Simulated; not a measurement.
## Sc2NF2 monolayer: heat capacity C_V against temperature, fitted and tested on a withheld row

System: Sc2NF2 monolayer, 1 N, 2 Sc and 2 F in the cell. Cell as run: a = 3.197, b = 3.197, c = 33.200 Å, angles 90.0, 90.0, 120.0°, 5 atoms. From the study “Lattice dynamics of Sc2NF2 monolayer”.

Method: DFT PBE, scalar-relativistic, plane waves, PAW; PAW set soft_1. Settings shared by all rows: cutoff 420 eV, 12×12×1 k-mesh, 6×6×1 q-mesh, Methfessel-Paxton occupations, smearing width 0.2 eV, PAW set soft 1. Values taken over the cell's volume include its vacuum. The program's warnings: symmetry narrowed by fft grid. The phonon runs are without spin polarisation, although the cell has an odd electron count. In a sheet or slab the interpolated bending branch near Γ is rough, since the rotational sum rule isn't imposed. The starting cell was built on a prototype and not taken from a measurement. These are harmonic frequencies at zero temperature: anharmonic shifts, linewidths and thermal expansion are left out.

Harmonic thermodynamic functions per atom, from the density of states. Interpolated from a 6×6×1 q mesh.

Computed values, one withheld:

```
temperature (K)  heat capacity C_V (J/mol-atom/K)
              0                              0.00
            100                              7.68
            200                             16.78
            300                             20.59
            400                             22.30
            500                             23.19
            600                             23.70
            700                             24.02
            800                                 ?
            900                             24.37
           1000                             24.48
```

Q: Choose a law, fit it, and give the withheld heat capacity C_V (temperature = 800 K).

**Law.** At high temperature the harmonic heat capacity approaches 3R as C_V = 3R (1 − Θ²/20T² + b/T⁴), a parabola in 1/T², with Θ the second-moment Debye temperature. Only rows above 0.85 × 3R are used. In symbols, C_V = c0 + c1 w + c2 w², w = 10⁴/T², with heat capacity C_V in J/mol-atom/K.

**Fit.** Least squares on 6 rows gives c0 = 24.9331, c1 = -46.1512 and c2 = 64.3369.

```
temperature (K)         w  computed     fit  computed − fit
            400    0.0625     22.30  22.300           0.000
            500      0.04     23.19  23.190           0.000
            600  0.027778     23.70  23.701          -0.001
            700  0.020408     24.02  24.018           0.002
            900  0.012346     24.37  24.373          -0.003
           1000      0.01     24.48  24.478           0.002
```

The intercept, 24.93, stands against 3R = 24.94 J/(mol K). From the linear term, Θ = √(−20 × 10⁴ c1 / c0) = 608 K.

**Prediction.** At temperature = 800 K, w = 0.015625, so the law predicts 24.228 J/mol-atom/K. The computed value is 24.23 J/mol-atom/K, within one unit of its last digit of the prediction. The row lies between fitted rows, so this is an interpolation. The miss is of the size of the rounding of the printed values.

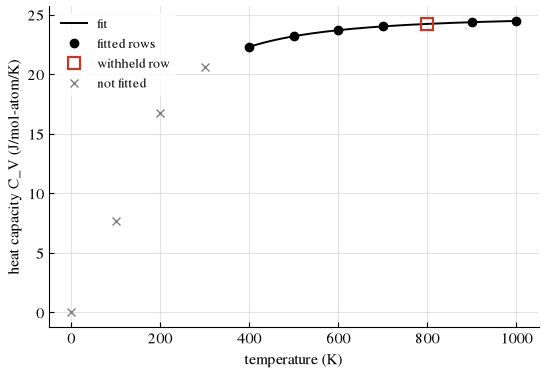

The rows, the fitted law and the withheld row.

Measured cost: 28 min on 4 threads of Arm Neoverse V1, shared host (DFPT phonons, PBE, Sc2NF2, 5 atoms, k-mesh 12×12×1, cutoff 420 eV, q-mesh 6×6×1).

[Logs are printed without paths, hosts, clocks, repeated set-up lines and the standing remarks that a program may print on its own settings, such as how far it seeks lower states.]

[Hosts, paths, dates, database ids (printed as entryN), source tags and the programs' standing remarks are cut or masked in the printed files.]
